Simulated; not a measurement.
# 1T-ZrSSe 6 layers from above and from the side

1T-ZrSSe 6 layers; a = 3.688 Å in the plane. Cell and atoms were relaxed with PBE with D3(BJ) dispersion.

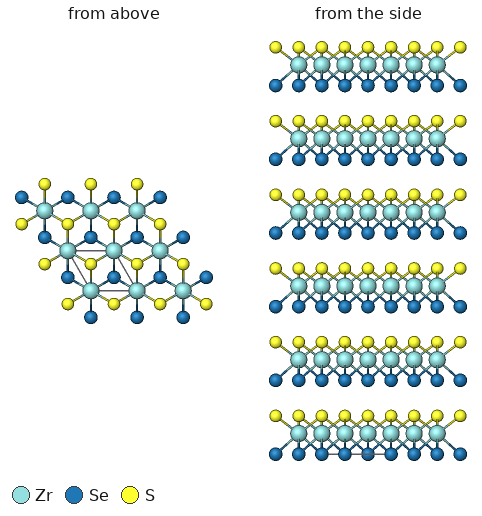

Six layers lie on one another. The gap between them, from the highest nuclei of one to the lowest of the next, measures 2.83, 2.84 or 2.85 Å, and no bonds cross it. The closest atoms on its two sides are 3.55 Å apart. Around each Zr lie three S and three Se, at the corners of an octahedron, 2.55–2.70 Å away. Seen from above, the upper and lower neighbours of Zr show at different places, turned by about 60°, which tells the octahedron from a prism.

Cost of the run (cell relaxation, PBE-D3(BJ), ZrSeS, 18 atoms, k-mesh 12×12×1, cutoff 420 eV): 45 min of wall time on 4 threads of Arm Neoverse V1, shared host.
